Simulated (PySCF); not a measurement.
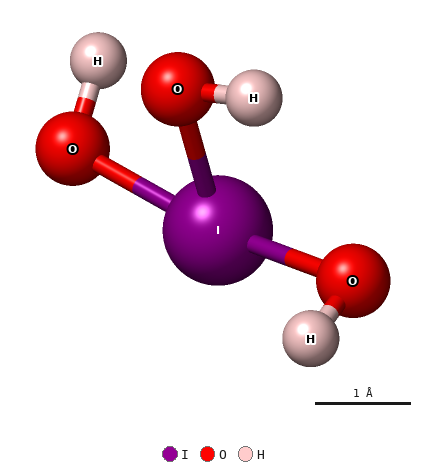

The structure as given in the input (ball-and-stick view, seen at a tilt). Bond lengths as drawn: H–O 1.00 Å and I–O 2.06 to 2.14 Å.

## H3IO3: single-point calculation

The run: single-point calculation of H3IO3. Method and program: RHF/3-21g (PySCF 2.14.0).

The program's output
```
converged SCF energy = -7112.16521256715
Dipole moment(X, Y, Z, Debye): -1.17628, -0.46258, -0.70229
orbital energies (hartree): [-0.4444 -0.4028 -0.3761  0.0558  0.1183  0.2757]
```

The run was set up as follows.

Input file
```python
from pyscf import gto, scf

mol = gto.M(
    atom='I -0.0037 -0.0227 -0.2504; O 0.096 0.1273 1.7977; O 2.0741 0.1005 -0.1682; O -2.0964 -0.0722 0.1716; H -0.8496 -0.1195 2.028; H 2.4226 -0.694 0.3226; H -2.4283 0.867 0.2003',
    basis='3-21g',
    charge=0,
    spin=0,
    symmetry=True,
    verbose=3,
)
mf = scf.RHF(mol)
mf.kernel()
mf.dip_moment()
print('orbital energies (hartree):', mf.mo_energy[..., max(0, mol.nelec[1]-3):mol.nelec[0]+3].round(4))
```

Launched with:
```bash
OMP_NUM_THREADS=1 python input.py
```

Results in brief

- outcome: converged
- SCF energy: −7112.165213 hartree
- dipole moment: 1.45 D
- hardware: 1 CPU thread, shared host
- wall time: 1.6 s

Hardware used: one thread of Arm Neoverse N1. The machine was shared with other jobs.
